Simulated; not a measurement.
# Ligand exchange: C3H9N + KNH2 → C2H8N2 + CH3K

Species: C3H9N (propylamine) `CCCN`, singlet; KNH2 `[NH2][K]`, singlet; C2H8N2 `NCCN`, singlet; CH3K `[CH3][K]`, singlet. The partners trade CH3 for NH2: C–CH3 and K–NH2 bonds give way to C–NH2 and K–CH3.

Shapes, held fixed at every level: PBE0-D4/def2-TZVP. Flexible molecules stand in one conformer, not always the lowest. Programs: an electronic-structure code. Electronic energies: no zero-point or thermal term.

```tsv
level	kind	ΔE (kJ/mol)	less CCSD(T)/def2-TZVPP
B3LYP-D4/def2-TZVPP	global hybrid	+95.4	-3.9
PBE0-D4/def2-TZVPP	global hybrid	+96.1	-3.2
wB97M-V/def2-TZVPP	range-separated hybrid	+98.5	-0.8
wB97X-V/def2-TZVPP	range-separated hybrid	+103.9	+4.6
B2PLYP/def2-TZVPP	double hybrid	+99.6	+0.3
MP2/def2-TZVPP	perturbation theory	+106.0	+6.7
CCSD(T)/def2-TZVPP	coupled cluster or CI	+99.3	0.0
```

The highest level, CCSD(T)/def2-TZVPP, gives ΔE = +99.3 kJ/mol; the levels span +95.4 to +106.0. The column of differences is taken from that level and isn't an error. No measured value is set beside it here. Correlated rows may include outer-core shells of K, which these sets cover unevenly.

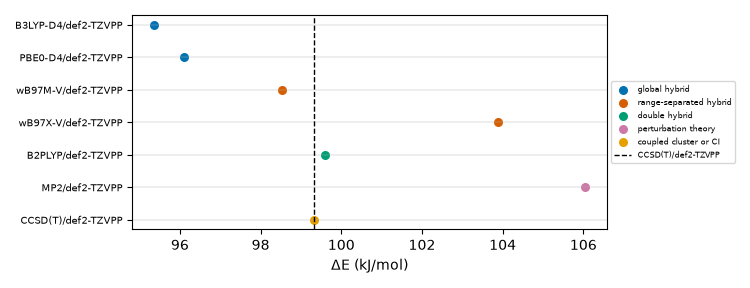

The values of the table, level by level.

Run times: 22 timed runs behind this (inputs of 4 to 13 atoms) needed 1.2 s to 2.8 min of wall time each (median 5 s), on 1 to 4 threads of various Arm Neoverse and Intel Xeon processors (where recorded). Some hosts were shared, so the times are rough. The program was a development build.
